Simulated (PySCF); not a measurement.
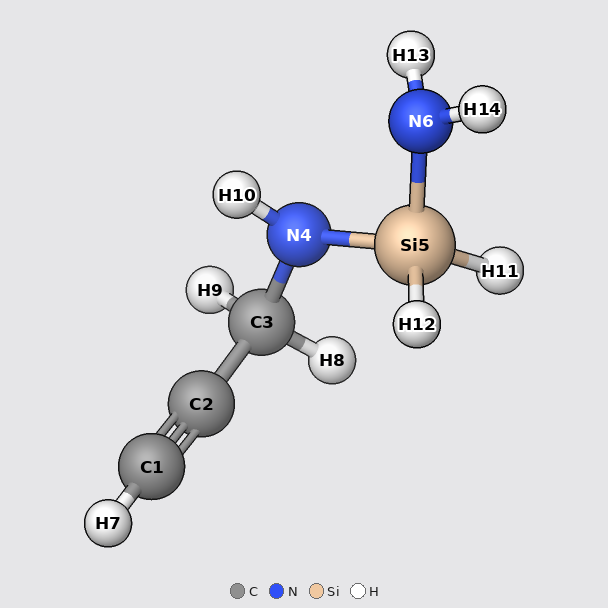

The geometry was computed by an optimisation with GFN2-xTB. No frequency run is at hand to confirm it as a minimum. Properties computed with delta-SCF UKS SCAN, pcX-2 on the ionised atom, pcseg-1 elsewhere, spin-free X2C (PySCF 2.14.0).

Give the core-electron binding energies (to vacuum; p and d levels without spin–orbit splitting) of C1 1s, C2 1s, C3 1s, N4 1s, Si5 1s, Si5 2p, N6 1s.

```csv
atom,level,binding energy (eV)
C1,1s,290.1
C2,1s,290.5
C3,1s,292.3
N4,1s,404.3
Si5,1s,1846.7
Si5,2p,107.0
N6,1s,404.6
```

The geometry is semi-empirical. Around Si such bond lengths and angles can be off by a tenth of an ångström or more and by several degrees, and values that hang on the shape move with them.

The PySCF run behind this (14 atoms in its input) needed 2.9 min of wall time on one thread of Arm Neoverse N1, with a peak memory of 0.67 GiB. The host was shared with other jobs.
